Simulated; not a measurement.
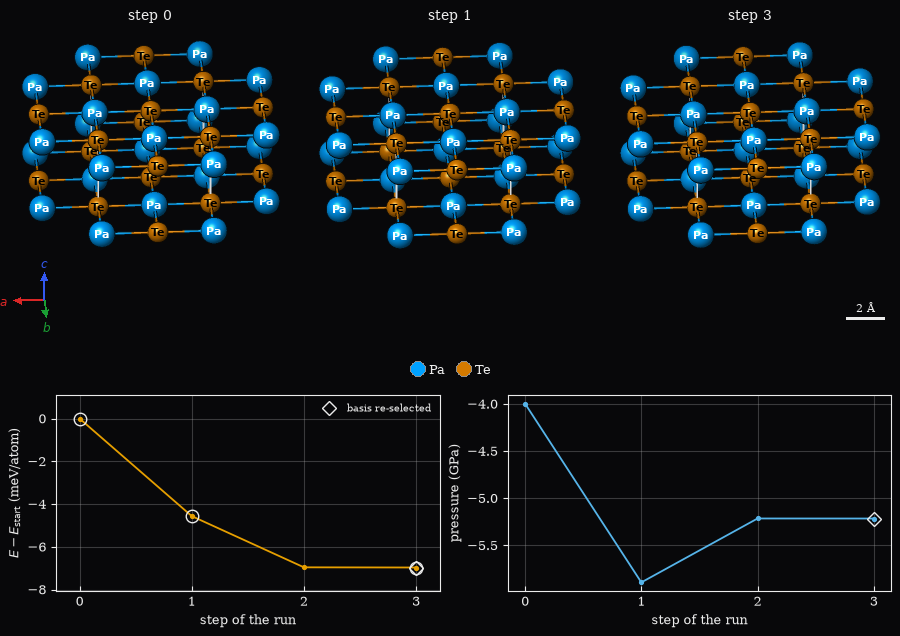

Frames of a relaxation of solid PaTe (built on the PbO type) (coarse preliminary run), marked on the history of the run. The picture is a ball-and-stick view of the cell of the calculation, seen from a free direction.

Case: volume 37.585 Å^3/atom.

Level of theory: DFT PBEsol, scalar-relativistic, plane waves, PAW. Set-up: plane-wave cutoff 420 eV; k-point mesh 4 × 4 × 4; occupations gaussian; smearing width 0.05 eV; collinear spin; cell relaxed at fixed volume; force threshold 0.04 eV/Å; at most 40 steps.

> Describe the path.

The energy falls by 7.0 meV per atom in 2 accepted moves (3 points after the start). All forces vanish by symmetry, so only the cell relaxes. The pressure goes from −4.00 to −5.22 GPa. The SCF was repeated once at an unchanged geometry on a basis and grid sized afresh for the cell, which shifted the energy by less than 0.05 meV per atom at most. The atoms keep their places relative to the cell (all moves are under 0.005 Å). The drawn cell changes at constant volume: a = b 6.052 → 6.117 Å (+1.1 %), c 4.104 → 4.018 Å (−2.1 %). Near-neighbour distances that change, for instance: Pa–Te 3.026 → 3.058 Å. The space group stays P4/mmm (No. 123). From step 0 to 1: energy −4.6 meV per atom. From step 1 to 3: energy −2.4 meV per atom.

| step | E − E(0), meV/atom | pressure, GPa | note |
| --- | --- | --- | --- |
| 0 | 0.00 | -4.00 |  |
| 1 | -4.56 | -5.89 |  |
| 2 | -6.96 | -5.22 |  |
| 3 | -6.97 | -5.22 | same geometry, new basis |

Limits of the set-up: the k-point mesh is coarse for a cell with partly filled bands.

Cost: the PBEsol fixed-volume relaxation behind this (4 atoms in its input) took 22 s of wall time on 4 threads of Arm Neoverse V1, with a peak memory of 0.66 GiB. Command: `dft run input.yaml --threads 4 --pin off --max-ram 8192MiB --backend cpu --events-out ev --progress --plain --runs-dir out`. The host was shared, so the time is rough. The program was a development build.
